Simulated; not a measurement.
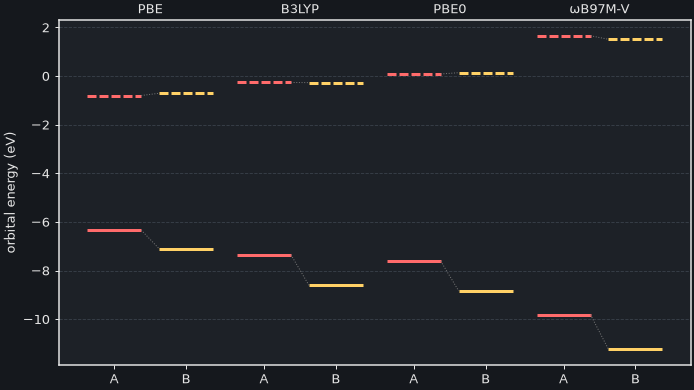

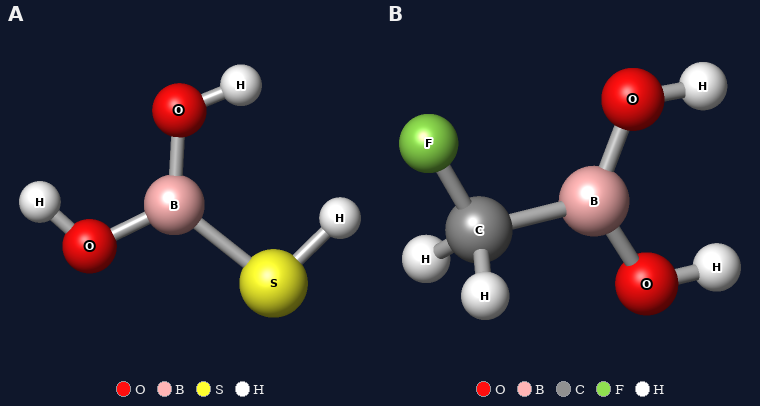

One change: A, BH₃SO₂ (SMILES OB(O)S), becomes B, CH₄BFO₂ (SMILES OB(O)CF). SH on B is replaced by CH₂F (bound through C). HOMO (solid) and LUMO (dashed) computed in def2-TZVPP at PBE0-D4/def2-TZVP geometries, both minima by their frequencies, gas phase. Empty levels above zero depend strongly on the basis.

**What does the change do to HOMO and LUMO?**

PBE: the HOMO falls by 0.77 eV, the LUMO rises by 0.09 eV, and the separation goes from 5.53 to 6.40 eV. B3LYP: the HOMO falls by 1.25 eV, the LUMO hardly moves, and the separation goes from 7.09 to 8.33 eV. PBE0: the HOMO falls by 1.23 eV, the LUMO rises by 0.05 eV, and the separation goes from 7.70 to 8.98 eV. ωB97M-V: the HOMO falls by 1.42 eV, the LUMO falls by 0.14 eV, and the separation goes from 11.47 to 12.75 eV.

**Do the functionals agree on the effect?**

Not on every direction; the HOMO shift lies between −1.42 and −0.77 eV and the LUMO shift between −0.14 and 0.09 eV, while the separations themselves differ by up to 6.4 eV between functionals.

Caveats: one conformer of each flexible molecule.
